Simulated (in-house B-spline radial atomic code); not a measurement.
# Te¹²⁺: excited configurations in jj coupling

Aim: the energies of several excited configurations of Te¹²⁺ above a reference configuration, each from its own self-consistent run.

Program: in-house B-spline radial atomic code version 1. Level of theory: Dirac-Hartree-Fock, average of configuration, Fermi nucleus, basis-set limit. These are calculated values, not measurements, unless marked.

## (1) The system

- element: tellurium (Z = 52)
- charge: +12
- electrons: 40
- configuration: 1s2 2s2 2p6 3s2 3p6 3d10 4s2 4p6 4d-4
- Hamiltonian: Dirac-Coulomb
- nucleus: Fermi, rms radius 4.742 fm

In configurations, a minus sign after the shell means j = l − 1/2 and a plus sign j = l + 1/2; the count of electrons follows.

Settings, as recorded:

```ini
Z = 52
electrons = 40.0
configuration = 1s2 2s2 2p6 3s2 3p6 3d10 4s2 4p6 4d-4
hamiltonian = dirac
method = hf
spin_polarised = False
nucleus = fermi
rms_radius = 4.7423
mass_number = 130
atomic_mass = 129.906222745
speed_of_light = 137.035999084
```

From the earlier run of the reference: total energy -6745.913071 hartree. Levels, eight at most:

| orbital | occupation | energy (eV) | <r> (bohr) |
| --- | --- | --- | --- |
| 3p1/2 | 2 | -1146.51 | 0.3101 |
| 3p3/2 | 4 | -1092.66 | 0.3208 |
| 3d3/2 | 4 | -857.34 | 0.2918 |
| 3d5/2 | 6 | -843.24 | 0.2963 |
| 4s1/2 | 2 | -415.71 | 0.7325 |
| 4p1/2 | 2 | -368.78 | 0.7556 |
| 4p3/2 | 4 | -348.37 | 0.7769 |
| 4d3/2 | 4 | -272.50 | 0.8296 |

## (2) 1s2 2s2 2p6 3s2 3p6 3d10 4s2 4p-2 4p+3 4d-2 4d+2 5g-1

The settings differ from step 1 so:

```diff
@@ -2,3 +2,3 @@
 electrons = 40.0
-configuration = 1s2 2s2 2p6 3s2 3p6 3d10 4s2 4p6 4d-4
+configuration = 1s2 2s2 2p6 3s2 3p6 3d10 4s2 4p-2 4p+3 4d-2 4d+2 5g-1
 hamiltonian = dirac
```

From the run's result record (rounded, not every field):

```text
status: converged
iterations: 9
energy [hartree]: {"total": -6736.29907637, "kinetic": 7127.77531563, "nuclear": -15981.3041779, "coulomb": 2278.55643889, "exact_exchange": -161.326652986}
breit [hartree]: {"gaunt": 5.628163, "retardation": -0.5766528, "frequency_dependence": -0.05270178}
qed [hartree]: {"self_energy": 3.838659, "uehling": -0.516053, "wichmann_kroll": 0.01142905}
recoil [hartree]: 0.0193322
total_with_corrections [hartree]: -6727.94690022
orbitals [hartree, bohr; first row names the columns]:
  - ["name", "occ", "eps", "<r>"]
  - ["1s1/2", 2.0, -1186.0515, 0.027805]
  - ["2s1/2", 2.0, -193.92357, 0.11922]
  - ["2p1/2", 2.0, -181.85591, 0.10087]
  - ["2p3/2", 4.0, -171.69623, 0.1064]
  - ["3s1/2", 2.0, -47.841474, 0.31903]
  - ["3p1/2", 2.0, -42.851414, 0.30971]
  - ["3p3/2", 4.0, -40.868391, 0.32105]
  - ["3d3/2", 4.0, -32.18744, 0.29209]
  - ["3d5/2", 6.0, -31.757209, 0.29563]
  - ["4s1/2", 2.0, -15.71925, 0.72636]
  - ["4p1/2", 2.0, -13.874279, 0.74787]
  - ["4p3/2", 3.0, -13.402949, 0.76732]
  - ["4d3/2", 2.0, -10.475764, 0.81499]
  - ["4d5/2", 2.0, -10.342088, 0.82238]
  - ["5g7/2", 1.0, -3.4385449, 2.0303]
sum_r [bohr^k]: {"-1": 307.3365, "1": 16.96073, "2": 14.1043}
energy_minus_base [hartree]: 9.61399495
energy_minus_base_with_corrections [hartree]: 9.60173649
```

It took 1.6 s on 1 thread, shared host.

energy_minus_base is the energy less that of the reference run.

## (3) 1s2 2s2 2p6 3s2 3p6 3d10 4s2 4p6 4d+3 5f-1

The settings differ from step 2 so:

```diff
@@ -2,3 +2,3 @@
 electrons = 40.0
-configuration = 1s2 2s2 2p6 3s2 3p6 3d10 4s2 4p-2 4p+3 4d-2 4d+2 5g-1
+configuration = 1s2 2s2 2p6 3s2 3p6 3d10 4s2 4p6 4d+3 5f-1
 hamiltonian = dirac
```

From the record:

```text
status: converged
iterations: 9
energy [hartree]: {"total": -6739.68695077, "kinetic": 7131.0634137, "nuclear": -15992.1863148, "coulomb": 2284.28851582, "exact_exchange": -162.852565519}
breit [hartree]: {"gaunt": 5.632281, "retardation": -0.5781035, "frequency_dependence": -0.05317083}
qed [hartree]: {"self_energy": 3.839625, "uehling": -0.5160303, "wichmann_kroll": 0.01142863}
recoil [hartree]: 0.01933992
total_with_corrections [hartree]: -6731.33158099
orbitals [hartree, bohr; first row names the columns]:
  - ["name", "occ", "eps", "<r>"]
  - ["1s1/2", 2.0, -1185.8636, 0.027806]
  - ["2s1/2", 2.0, -193.79618, 0.11922]
  - ["2p1/2", 2.0, -181.68307, 0.10086]
  - ["2p3/2", 4.0, -171.58884, 0.1064]
  - ["3s1/2", 2.0, -47.720412, 0.31905]
  - ["3p1/2", 2.0, -42.712744, 0.30971]
  - ["3p3/2", 4.0, -40.765082, 0.32063]
  - ["3d3/2", 4.0, -32.009984, 0.29245]
  - ["3d5/2", 6.0, -31.658076, 0.29561]
  - ["4s1/2", 2.0, -15.721882, 0.72763]
  - ["4p1/2", 2.0, -13.648659, 0.74972]
  - ["4p3/2", 4.0, -13.377352, 0.76965]
  - ["4d5/2", 3.0, -10.350152, 0.82423]
  - ["5f5/2", 1.0, -3.9939869, 1.9668]
sum_r [bohr^k]: {"-1": 307.5458, "1": 16.87771, "2": 13.95425}
energy_minus_base [hartree]: 6.22612054
energy_minus_base_with_corrections [hartree]: 6.21705572
```

Wall time 1.4 s (1 thread, shared host).

## (4) Configuration 1s2 2s2 2p6 3s2 3p6 3d10 4s2 4p6 4d-2 4d+1 6s1

The settings differ from step 3 so:

```diff
@@ -2,3 +2,3 @@
 electrons = 40.0
-configuration = 1s2 2s2 2p6 3s2 3p6 3d10 4s2 4p6 4d+3 5f-1
+configuration = 1s2 2s2 2p6 3s2 3p6 3d10 4s2 4p6 4d-2 4d+1 6s1
 hamiltonian = dirac
```

From the record:

```text
status: converged
iterations: 9
energy [hartree]: {"total": -6739.97954053, "kinetic": 7131.8554561, "nuclear": -15989.5547597, "coulomb": 2280.28755171, "exact_exchange": -162.567788622}
breit [hartree]: {"gaunt": 5.638342, "retardation": -0.5782713, "frequency_dependence": -0.05308971}
qed [hartree]: {"self_energy": 3.840491, "uehling": -0.5161882, "wichmann_kroll": 0.01143209}
recoil [hartree]: 0.01934516
total_with_corrections [hartree]: -6731.6174795
orbitals [hartree, bohr; first row names the columns]:
  - ["name", "occ", "eps", "<r>"]
  - ["1s1/2", 2.0, -1185.9301, 0.027806]
  - ["2s1/2", 2.0, -193.88475, 0.11922]
  - ["2p1/2", 2.0, -181.80667, 0.10088]
  - ["2p3/2", 4.0, -171.65092, 0.1064]
  - ["3s1/2", 2.0, -47.830224, 0.31903]
  - ["3p1/2", 2.0, -42.830669, 0.30978]
  - ["3p3/2", 4.0, -40.865167, 0.32058]
  - ["3d3/2", 4.0, -32.168043, 0.29216]
  - ["3d5/2", 6.0, -31.72456, 0.2958]
  - ["4s1/2", 2.0, -15.821243, 0.72677]
  - ["4p1/2", 2.0, -13.923023, 0.74891]
  - ["4p3/2", 4.0, -13.379657, 0.76926]
  - ["4d3/2", 2.0, -10.51696, 0.81637]
  - ["4d5/2", 1.0, -10.425909, 0.82327]
  - ["6s1/2", 1.0, -4.1440902, 2.3827]
sum_r [bohr^k]: {"-1": 307.4952, "1": 17.27195, "2": 15.79442}
energy_minus_base [hartree]: 5.93353079
energy_minus_base_with_corrections [hartree]: 5.93115722
```

Wall time 1.4 s (1 thread, shared host).

## (5) Configuration 1s2 2s2 2p6 3s2 3p6 3d10 4s2 4p6 4d-2 4d+1 4f+1

The settings differ from step 4 so:

```diff
@@ -2,3 +2,3 @@
 electrons = 40.0
-configuration = 1s2 2s2 2p6 3s2 3p6 3d10 4s2 4p6 4d-2 4d+1 6s1
+configuration = 1s2 2s2 2p6 3s2 3p6 3d10 4s2 4p6 4d-2 4d+1 4f+1
 hamiltonian = dirac
```

From the record:

```text
status: converged
iterations: 9
energy [hartree]: {"total": -6742.4635235, "kinetic": 7134.03299243, "nuclear": -16015.2787669, "coulomb": 2301.59205405, "exact_exchange": -162.809803098}
breit [hartree]: {"gaunt": 5.634662, "retardation": -0.5779218, "frequency_dependence": -0.05307509}
qed [hartree]: {"self_energy": 3.838927, "uehling": -0.5160013, "wichmann_kroll": 0.01142799}
recoil [hartree]: 0.01933884
total_with_corrections [hartree]: -6734.10616608
orbitals [hartree, bohr; first row names the columns]:
  - ["name", "occ", "eps", "<r>"]
  - ["1s1/2", 2.0, -1185.414, 0.027806]
  - ["2s1/2", 2.0, -193.33318, 0.11922]
  - ["2p1/2", 2.0, -181.26271, 0.10087]
  - ["2p3/2", 4.0, -171.10561, 0.10639]
  - ["3s1/2", 2.0, -47.242472, 0.31909]
  - ["3p1/2", 2.0, -42.24407, 0.30979]
  - ["3p3/2", 4.0, -40.285112, 0.32066]
  - ["3d3/2", 4.0, -31.584758, 0.29216]
  - ["3d5/2", 6.0, -31.154084, 0.29596]
  - ["4s1/2", 2.0, -15.318693, 0.73136]
  - ["4p1/2", 2.0, -13.425219, 0.7544]
  - ["4p3/2", 4.0, -12.909353, 0.77531]
  - ["4d3/2", 2.0, -10.044337, 0.82693]
  - ["4d5/2", 1.0, -9.9962096, 0.83398]
  - ["4f7/2", 1.0, -6.6517842, 0.94503]
sum_r [bohr^k]: {"-1": 307.9899, "1": 15.9118, "2": 10.6669}
energy_minus_base [hartree]: 3.44954782
energy_minus_base_with_corrections [hartree]: 3.44247064
```

It took 1.3 s on 1 thread, shared host.

## (6) Run with 1s2 2s2 2p6 3s2 3p6 3d-4 3d+5 4s2 4p6 4d-2 4d+2 8s1

The settings differ from step 5 so:

```diff
@@ -2,3 +2,3 @@
 electrons = 40.0
-configuration = 1s2 2s2 2p6 3s2 3p6 3d10 4s2 4p6 4d-2 4d+1 4f+1
+configuration = 1s2 2s2 2p6 3s2 3p6 3d-4 3d+5 4s2 4p6 4d-2 4d+2 8s1
 hamiltonian = dirac
```

From the record:

```text
status: converged
iterations: 9
energy [hartree]: {"total": -6717.01362763, "kinetic": 7109.55191179, "nuclear": -15899.0880438, "coulomb": 2231.31738026, "exact_exchange": -158.794875837}
breit [hartree]: {"gaunt": 5.625915, "retardation": -0.5768661, "frequency_dependence": -0.05319318}
qed [hartree]: {"self_energy": 3.841687, "uehling": -0.5163475, "wichmann_kroll": 0.01143566}
recoil [hartree]: 0.01934819
total_with_corrections [hartree]: -6708.66164888
orbitals [hartree, bohr; first row names the columns]:
  - ["name", "occ", "eps", "<r>"]
  - ["1s1/2", 2.0, -1187.7058, 0.027807]
  - ["2s1/2", 2.0, -195.65749, 0.11917]
  - ["2p1/2", 2.0, -183.6268, 0.10085]
  - ["2p3/2", 4.0, -173.40694, 0.10632]
  - ["3s1/2", 2.0, -49.032641, 0.31722]
  - ["3p1/2", 2.0, -44.112011, 0.30753]
  - ["3p3/2", 4.0, -42.002443, 0.31836]
  - ["3d3/2", 4.0, -33.545042, 0.2888]
  - ["3d5/2", 5.0, -33.090038, 0.29201]
  - ["4s1/2", 2.0, -16.359384, 0.71773]
  - ["4p1/2", 2.0, -14.430301, 0.73756]
  - ["4p3/2", 4.0, -13.916378, 0.75771]
  - ["4d3/2", 2.0, -10.98439, 0.79881]
  - ["4d5/2", 2.0, -10.875616, 0.80731]
  - ["8s1/2", 1.0, -1.9889436, 4.9228]
sum_r [bohr^k]: {"-1": 305.7555, "1": 20.13558, "2": 36.80292}
energy_minus_base [hartree]: 28.8994437
energy_minus_base_with_corrections [hartree]: 28.8869878
```

It took 1.5 s on 1 thread, shared host.

## (7) Configuration 1s2 2s2 2p6 3s2 3p6 3d10 4s2 4p6 4d-2 4d+2

The settings differ from step 6 so:

```diff
@@ -2,3 +2,3 @@
 electrons = 40.0
-configuration = 1s2 2s2 2p6 3s2 3p6 3d-4 3d+5 4s2 4p6 4d-2 4d+2 8s1
+configuration = 1s2 2s2 2p6 3s2 3p6 3d10 4s2 4p6 4d-2 4d+2
 hamiltonian = dirac
```

From the record:

```text
status: converged
iterations: 9
energy [hartree]: {"total": -6745.71848368, "kinetic": 7137.23726724, "nuclear": -16026.1160017, "coulomb": 2306.5457289, "exact_exchange": -163.385478132}
breit [hartree]: {"gaunt": 5.637915, "retardation": -0.5785384, "frequency_dependence": -0.05307209}
qed [hartree]: {"self_energy": 3.838722, "uehling": -0.5159666, "wichmann_kroll": 0.01142722}
recoil [hartree]: 0.01933781
total_with_corrections [hartree]: -6737.35865888
orbitals [hartree, bohr; first row names the columns]:
  - ["name", "occ", "eps", "<r>"]
  - ["1s1/2", 2.0, -1185.2, 0.027806]
  - ["2s1/2", 2.0, -193.13874, 0.11923]
  - ["2p1/2", 2.0, -181.05458, 0.10089]
  - ["2p3/2", 4.0, -170.91201, 0.10641]
  - ["3s1/2", 2.0, -47.13637, 0.31926]
  - ["3p1/2", 2.0, -42.135192, 0.31001]
  - ["3p3/2", 4.0, -40.177118, 0.32088]
  - ["3d3/2", 4.0, -31.46446, 0.29252]
  - ["3d5/2", 6.0, -31.042083, 0.29608]
  - ["4s1/2", 2.0, -15.285514, 0.73233]
  - ["4p1/2", 2.0, -13.379034, 0.75563]
  - ["4p3/2", 4.0, -12.900079, 0.77635]
  - ["4d3/2", 2.0, -9.9986458, 0.82912]
  - ["4d5/2", 2.0, -9.9174984, 0.83622]
sum_r [bohr^k]: {"-1": 308.1983, "1": 15.82211, "2": 10.46008}
energy_minus_base [hartree]: 0.194587644
energy_minus_base_with_corrections [hartree]: 0.189977838
```

It took 1.1 s on 1 thread, shared host.

## (8) 1s2 2s2 2p6 3s2 3p6 3d10 4s2 4p6 4d-1 4d+3

The settings differ from step 7 so:

```diff
@@ -2,3 +2,3 @@
 electrons = 40.0
-configuration = 1s2 2s2 2p6 3s2 3p6 3d10 4s2 4p6 4d-2 4d+2
+configuration = 1s2 2s2 2p6 3s2 3p6 3d10 4s2 4p6 4d-1 4d+3
 hamiltonian = dirac
```

From the record:

```text
status: converged
iterations: 9
energy [hartree]: {"total": -6745.64876226, "kinetic": 7137.02463927, "nuclear": -16025.574221, "coulomb": 2306.35507974, "exact_exchange": -163.454260249}
breit [hartree]: {"gaunt": 5.635772, "retardation": -0.5785396, "frequency_dependence": -0.05310746}
qed [hartree]: {"self_energy": 3.838944, "uehling": -0.5159683, "wichmann_kroll": 0.01142726}
recoil [hartree]: 0.0193378
total_with_corrections [hartree]: -6737.29089689
orbitals [hartree, bohr; first row names the columns]:
  - ["name", "occ", "eps", "<r>"]
  - ["1s1/2", 2.0, -1185.2106, 0.027806]
  - ["2s1/2", 2.0, -193.14783, 0.11923]
  - ["2p1/2", 2.0, -181.04438, 0.10088]
  - ["2p3/2", 4.0, -170.93196, 0.10641]
  - ["3s1/2", 2.0, -47.14324, 0.31926]
  - ["3p1/2", 2.0, -42.135087, 0.30997]
  - ["3p3/2", 4.0, -40.18741, 0.3209]
  - ["3d3/2", 4.0, -31.442584, 0.29263]
  - ["3d5/2", 6.0, -31.067989, 0.29599]
  - ["4s1/2", 2.0, -15.289298, 0.73226]
  - ["4p1/2", 2.0, -13.291884, 0.75564]
  - ["4p3/2", 4.0, -12.948483, 0.7761]
  - ["4d3/2", 1.0, -9.9903168, 0.82913]
  - ["4d5/2", 3.0, -9.9277543, 0.83591]
sum_r [bohr^k]: {"-1": 308.1879, "1": 15.82712, "2": 10.46959}
energy_minus_base [hartree]: 0.264309056
energy_minus_base_with_corrections [hartree]: 0.257739827
```

Run time: 1.1 s. Hardware: 1 thread, shared host.

## (9) Run with 1s2 2s2 2p6 3s2 3p6 3d10 4s2 4p6 4d+4

The settings differ from step 8 so:

```diff
@@ -2,3 +2,3 @@
 electrons = 40.0
-configuration = 1s2 2s2 2p6 3s2 3p6 3d10 4s2 4p6 4d-1 4d+3
+configuration = 1s2 2s2 2p6 3s2 3p6 3d10 4s2 4p6 4d+4
 hamiltonian = dirac
```

From the record:

```text
status: converged
iterations: 9
energy [hartree]: {"total": -6745.59743409, "kinetic": 7136.83026571, "nuclear": -16025.0735885, "coulomb": 2306.76471253, "exact_exchange": -164.118823831}
breit [hartree]: {"gaunt": 5.633861, "retardation": -0.5785414, "frequency_dependence": -0.05314284}
qed [hartree]: {"self_energy": 3.839166, "uehling": -0.5159698, "wichmann_kroll": 0.01142729}
recoil [hartree]: 0.01933781
total_with_corrections [hartree]: -6737.24129699
orbitals [hartree, bohr; first row names the columns]:
  - ["name", "occ", "eps", "<r>"]
  - ["1s1/2", 2.0, -1185.2205, 0.027806]
  - ["2s1/2", 2.0, -193.15611, 0.11923]
  - ["2p1/2", 2.0, -181.03337, 0.10087]
  - ["2p3/2", 4.0, -170.95111, 0.10642]
  - ["3s1/2", 2.0, -47.149467, 0.31925]
  - ["3p1/2", 2.0, -42.134337, 0.30993]
  - ["3p3/2", 4.0, -40.197067, 0.32092]
  - ["3d3/2", 4.0, -31.420082, 0.29275]
  - ["3d5/2", 6.0, -31.093269, 0.2959]
  - ["4s1/2", 2.0, -15.292736, 0.7322]
  - ["4p1/2", 2.0, -13.204382, 0.75567]
  - ["4p3/2", 4.0, -12.996577, 0.77586]
  - ["4d5/2", 4.0, -9.9377021, 0.83562]
sum_r [bohr^k]: {"-1": 308.1783, "1": 15.83163, "2": 10.47806}
energy_minus_base [hartree]: 0.315637225
energy_minus_base_with_corrections [hartree]: 0.307339724
```

It took 1 s on 1 thread, shared host.

## (10) The excitation energies

| net move | configuration | energy above the reference (eV) | with Breit, QED, recoil (eV) | largest <r> (bohr) |
| --- | --- | --- | --- | --- |
| 2×4d3/2 → 2×4d5/2 | 1s2 2s2 2p6 3s2 3p6 3d10 4s2 4p6 4d-2 4d+2 | 5.295 | 5.170 | 0.836 |
| 3×4d3/2 → 3×4d5/2 | 1s2 2s2 2p6 3s2 3p6 3d10 4s2 4p6 4d-1 4d+3 | 7.192 | 7.013 | 0.836 |
| 4×4d3/2 → 4×4d5/2 | 1s2 2s2 2p6 3s2 3p6 3d10 4s2 4p6 4d+4 | 8.589 | 8.363 | 0.836 |
| 2×4d3/2 → 4d5/2, 4f7/2 | 1s2 2s2 2p6 3s2 3p6 3d10 4s2 4p6 4d-2 4d+1 4f+1 | 93.867 | 93.674 | 0.945 |
| 2×4d3/2 → 4d5/2, 6s | 1s2 2s2 2p6 3s2 3p6 3d10 4s2 4p6 4d-2 4d+1 6s1 | 161.46 | 161.40 | 2.38 |
| 4×4d3/2 → 3×4d5/2, 5f5/2 | 1s2 2s2 2p6 3s2 3p6 3d10 4s2 4p6 4d+3 5f-1 | 169.42 | 169.17 | 1.97 |
| 2×4d3/2, 4p3/2 → 2×4d5/2, 5g7/2 | 1s2 2s2 2p6 3s2 3p6 3d10 4s2 4p-2 4p+3 4d-2 4d+2 5g-1 | 261.61 | 261.28 | 2.03 |
| 3d5/2, 2×4d3/2 → 2×4d5/2, 8s | 1s2 2s2 2p6 3s2 3p6 3d-4 3d+5 4s2 4p6 4d-2 4d+2 8s1 | 786.39 | 786.05 | 4.92 |

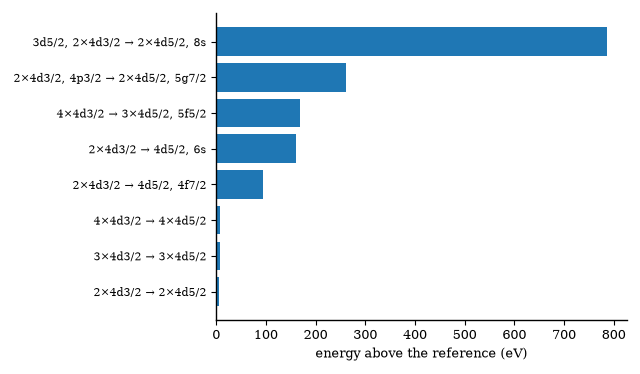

Energy of each configuration above the reference.

What this shows: The lowest of them is 2×4d3/2 → 2×4d5/2 at 5.295 eV and the highest 3d5/2, 2×4d3/2 → 2×4d5/2, 8s at 786.39 eV. Koopmans' estimate of the ionisation threshold is 272.50 eV; 1 configuration exceeds it by over 2 % and could autoionise. Two partly filled shells share a symmetry and can mix in the average, which may lower the energy, for: 3d5/2, 2×4d3/2 → 2×4d5/2, 8s. These are averages over configurations, without correlation, not spectroscopic levels.
